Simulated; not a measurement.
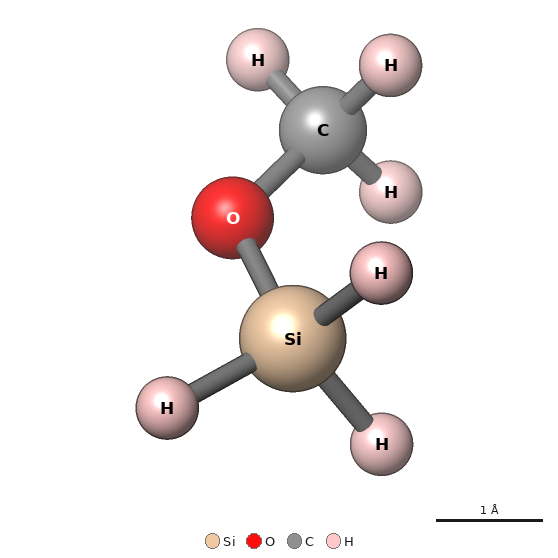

Atoms fade into the background with distance from the viewer. Computed geometry: PBE0-D4/def2-TZVP optimisation. Masses are those of the most abundant isotopes; constants are for the rigid equilibrium geometry.

**Classify the rotor and give the rotational constants (GHz).**

An asymmetric top (Cs): A = 33.7, B = 5.65, C = 5.30 GHz. Ray's parameter κ is −0.98, close to the prolate limit.

The PBE0-D4/def2-TZVP relaxation behind this (9 atoms in its input) needed 8 s (wall time) on 4 threads of AMD EPYC 7R13. The host was shared, and the program was a development build.
